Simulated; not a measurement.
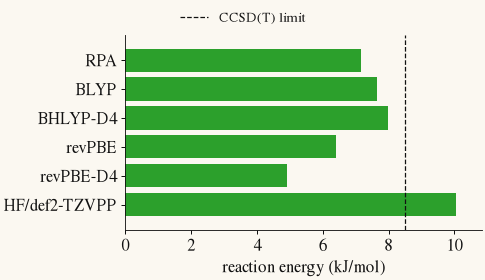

Electronic reaction energy of CH₆BFOSi (B[SiH](F)OC) + GaN₂H₅O ([NH2][Ga]([NH2])[OH]) → CH₇GaN₂O (C[O][Ga]([NH2])[NH2]) + BSiH₄OF (B[SiH](O)F) (SMILES in brackets) at several levels (functionals in def2-TZVPP unless a basis is named), isolated molecules at PBE0-D4 triple-zeta geometries, minima by their frequencies, no zero-point or thermal terms. The line is frozen-core CCSD(T) at the basis limit (MP2 extrapolated from triple and quadruple zeta, plus CCSD(T) less MP2 in a smaller set). RPA holds a correlation term that converges slowly with the basis, so part of the distance to the limit is basis error. No dispersion term is added to BLYP and revPBE.

Question: What range do the values span, the line included?

Answer: From 4.9 kJ/mol (revPBE-D4) to 10.0 kJ/mol (HF/def2-TZVPP).

Question: Give the values.

Answer:
| level | kJ/mol | less CCSD(T) limit |
| --- | --- | --- |
| RPA | 7.2 | −1.3 |
| BLYP | 7.7 | −0.8 |
| BHLYP-D4 | 8.0 | −0.5 |
| revPBE | 6.4 | −2.1 |
| revPBE-D4 | 4.9 | −3.6 |
| HF/def2-TZVPP | 10.0 | 1.6 |
| CCSD(T) limit | 8.5 | 0.0 |

Note: no scalar relativity up to krypton; outer-core shells are correlated without core-valence functions, which makes the correlated values less sure; one conformer of each flexible molecule.
